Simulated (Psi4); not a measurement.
**AgI (SMILES [Ag][I]): DLPNO-MP2/def2-TZVP (density fitting, core potential, density fitting for correlation, pno convergence tight)**

Aim: the energy change on altering one bond length of AgI at DLPNO-MP2/def2-TZVP (density fitting, core potential, density fitting for correlation, pno convergence tight), from 2 runs. 

The results are computed with Psi4 1.11.

3 further runs of the same task are left out: 3 set aside as unsound or not needed.

## Step 1: Starting point

The species is AgI (2 atoms), meant as a singlet with charge 0. SMILES: `[Ag][I]`. The bond length is the measured one.

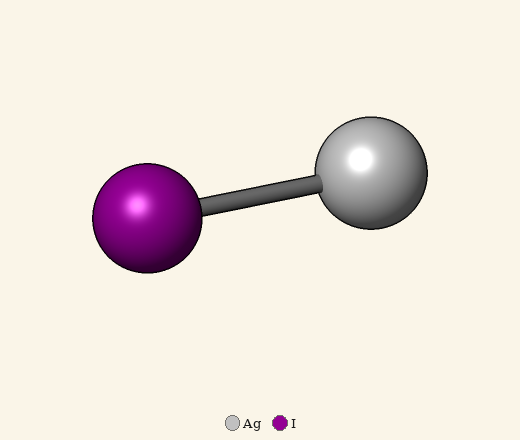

Viewed from a chosen angle; silver light grey, iodine purple.

## Step 2: The energy at DLPNO-MP2/def2-TZVP (density fitting, core potential, density fitting for correlation, pno convergence tight)

Contents of agi.in:

```
memory 1600 mb

molecule system {
  0 1
  Ag     0.000000     0.000000     0.000000
  I      0.000000     0.000000     2.544621
  symmetry c1
  no_reorient
  no_com
}

set {
  basis           def2-TZVP
  reference       rhf
  scf_type        df
  num_frozen_docc 4
  pno_convergence tight
}

energy_value, wavefunction = energy("dlpno-mp2", return_wfn=True)
```

Launch:

```sh
$ psi4 agi.in agi.out -n 1
```

agi.out:

```text
[...]
    !!!  WARNING: ECP capability is in beta. Please check occupations closely.  !!!
[...]
  Running in c1 symmetry.
[...]
  Nuclear repulsion =   98.780594465050001
[...]
  Multiplicity = 1
[...]
  Nalpha       = 22
  Nbeta        = 22
[...]
    Number of basis functions: 90
[...]
   @DF-RHF iter   1:  -442.63632595909354   -3.01384e+00   7.40401e-03 ADIIS/DIIS
[...]
    Orbital Energies [Eh]
    ---------------------
    Doubly Occupied:
       1A     -7.677853     2A     -5.528829     3A     -5.524637
       4A     -5.524637     5A     -4.385894     6A     -2.843383
       7A     -2.839157     8A     -2.839157     9A     -2.223652
      10A     -2.221538    11A     -2.221538    12A     -2.217024
      13A     -2.217024    14A     -0.832130    15A     -0.570774
      16A     -0.570561    17A     -0.570561    18A     -0.562899
      19A     -0.562899    20A     -0.354085    21A     -0.326934
      22A     -0.326934
[...]
  @DF-RHF Final Energy:  -442.83815960272335
   => Energetics <=
    Nuclear Repulsion Energy =             98.7805944650500010
    One-Electron Energy =                -977.3533029103334684
    Two-Electron Energy =                 435.7345488425601729
    Total Energy =                       -442.8381596027233513
[...]
 Multipole Moments:
 ------------------------------------------------------------------------------------
     Multipole            Electronic (a.u.)      Nuclear  (a.u.)        Total (a.u.)
 ------------------------------------------------------------------------------------
 L = 1.  Multiply by 2.5417464519 to convert [e a0] to [Debye]
 Dipole X            :         -0.0000000            0.0000000           -0.0000000
 Dipole Y            :          0.0000000            0.0000000            0.0000000
 Dipole Z            :       -122.8675896          120.2159196           -2.6516701
 Magnitude           :                                                    2.6516701
[...]
  @LMP2 iter  11:  -0.961861940187 -3.084e-08  9.673e-07
[...]
```

Wall time 6.3 s (1 thread of Intel Xeon 6975P-C (Granite Rapids), shared host); peak memory 0.47 GiB.

## Step 3: The distorted shape, same level

Contents of agi.xyz:

```xyz
2
AgI
Ag     0.043088     0.062456     0.045039
I     -0.015974     0.036435     2.538002
```

Contents of run.py:

```python
import psi4

psi4.set_memory(1600000000)
psi4.set_num_threads(1)
psi4.core.set_output_file('psi4.out', False)

with open('agi.xyz') as f:
    atoms = ''.join(f.readlines()[2:])
mol = psi4.geometry('0 1\n' + atoms + 'symmetry c1\nno_reorient\nno_com')

psi4.set_options({
    'reference': 'rhf',
    'scf_type': 'df',
    'num_frozen_docc': 4,
    'pno_convergence': 'tight',
})

e, wfn = psi4.energy('dlpno-mp2/def2-TZVP', return_wfn=True)
print(f'total energy {e:.8f} hartree = {e * 27.211386:.5f} eV')
for k, v in sorted(psi4.core.scalar_variables().items()):
    print(f'{k:45s} {v:18.10f}')
```

Launch:

```sh
$ python run.py
```

psi4.out:

```text
[...]
    !!!  WARNING: ECP capability is in beta. Please check occupations closely.  !!!
[...]
  Running in c1 symmetry.
[...]
  Nuclear repulsion =  100.793707198763713
[...]
  Multiplicity = 1
[...]
  Nalpha       = 22
  Nbeta        = 22
[...]
    Number of basis functions: 90
[...]
   @DF-RHF iter   1:  -442.62877550244775   -3.00000e+00   7.52027e-03 DIIS/ADIIS
[...]
    Orbital Energies [Eh]
    ---------------------
    Doubly Occupied:
       1A     -7.679857     2A     -5.530923     3A     -5.526631
       4A     -5.526631     5A     -4.385824     6A     -2.843930
       7A     -2.838560     8A     -2.838560     9A     -2.225860
      10A     -2.223621    11A     -2.223621    12A     -2.219036
      13A     -2.219036    14A     -0.836469    15A     -0.571623
      16A     -0.571575    17A     -0.571575    18A     -0.561983
      19A     -0.561983    20A     -0.355970    21A     -0.328387
      22A     -0.328387
[...]
  @DF-RHF Final Energy:  -442.83551852893396
   => Energetics <=
    Nuclear Repulsion Energy =            100.7937071987637125
    One-Electron Energy =                -981.3183662144770096
    Two-Electron Energy =                 437.6891404867793085
    Total Energy =                       -442.8355185289339602
[...]
 Multipole Moments:
 ------------------------------------------------------------------------------------
     Multipole            Electronic (a.u.)      Nuclear  (a.u.)        Total (a.u.)
 ------------------------------------------------------------------------------------
 L = 1.  Multiply by 2.5417464519 to convert [e a0] to [Debye]
 Dipole X            :         -0.7313995            0.7924037            0.0610042
 Dipole Y            :         -3.9368976            3.9637742            0.0268767
 Dipole Z            :       -124.0952765          121.5203333           -2.5749432
 Magnitude           :                                                    2.5758060
[...]
  @LMP2 iter  12:  -0.964249218773 -9.023e-09  4.806e-07
[...]
```

On the terminal:

```text
total energy -443.79977023 hartree = -12076.40685 eV
CURRENT CORRELATION ENERGY                         -0.9642517012
CURRENT ENERGY                                   -443.7997702301
CURRENT REFERENCE ENERGY                         -442.8355185289
CUSTOM SCS-MP2 CORRELATION ENERGY                  -0.8554278974
CUSTOM SCS-MP2 TOTAL ENERGY                      -443.6909464264
DD SOLVATION ENERGY                                 0.0000000000
HF KINETIC ENERGY                                 170.4598882455
HF POTENTIAL ENERGY                              -613.2954067745
HF TOTAL ENERGY                                  -442.8355185289
HF VIRIAL RATIO                                     3.5978869462
MP2 CORRELATION ENERGY                             -0.9642517012
MP2 DOUBLES ENERGY                                 -0.9642517012
MP2 OPPOSITE-SPIN CORRELATION ENERGY               -0.6161659480
MP2 SAME-SPIN CORRELATION ENERGY                   -0.3480862797
MP2 SINGLES ENERGY                                  0.0000000000
MP2 TOTAL ENERGY                                 -443.7997702301
NUCLEAR REPULSION ENERGY                          100.7937071988
ONE-ELECTRON ENERGY                              -981.3183662145
PCM POLARIZATION ENERGY                             0.0000000000
PE ENERGY                                           0.0000000000
SCF ITERATION ENERGY                             -442.8355185289
SCF ITERATIONS                                     12.0000000000
SCF TOTAL ENERGY                                 -442.8355185289
SCS-MP2 CORRELATION ENERGY                         -0.8554278974
SCS-MP2 TOTAL ENERGY                             -443.6909464264
TWO-ELECTRON ENERGY                               437.6891404868
```

Run time: 6.6 s. Hardware: 1 thread of Intel Xeon 6975P-C (Granite Rapids), shared host; peak memory 0.47 GiB.

## Step 4: What came out

Level: DLPNO-MP2/def2-TZVP (density fitting, core potential, density fitting for correlation, pno convergence tight), 4 core orbitals frozen.

| quantity | value |
| --- | --- |
| first shape: total energy | -443.80002 Eh |
| first shape: HOMO energy (Hartree–Fock orbitals) | -8.90 eV |
| first shape: LUMO energy (Hartree–Fock orbitals) | -0.49 eV |
| first shape: HOMO–LUMO gap (Hartree–Fock orbitals) | 8.40 eV |
| first shape: correlation energy (4 core orbitals frozen) | -961.9 mEh |
| distorted shape: total energy | -443.79977 Eh |
| distorted shape: HOMO energy (Hartree–Fock orbitals) | -8.94 eV |
| distorted shape: LUMO energy (Hartree–Fock orbitals) | -0.44 eV |
| distorted shape: HOMO–LUMO gap (Hartree–Fock orbitals) | 8.50 eV |
| distorted shape: correlation energy (4 core orbitals frozen) | -964.3 mEh |
| energy change with the Ag1–I2 bond shortened from 2.545 to 2.494 Å | 0.007 eV |

In words: With the Ag1–I2 bond shortened from 2.545 to 2.494 Å the energy rises by 0.01 eV (0.7 kJ/mol). The first shape isn't relaxed at this level, so the change isn't measured from a minimum.
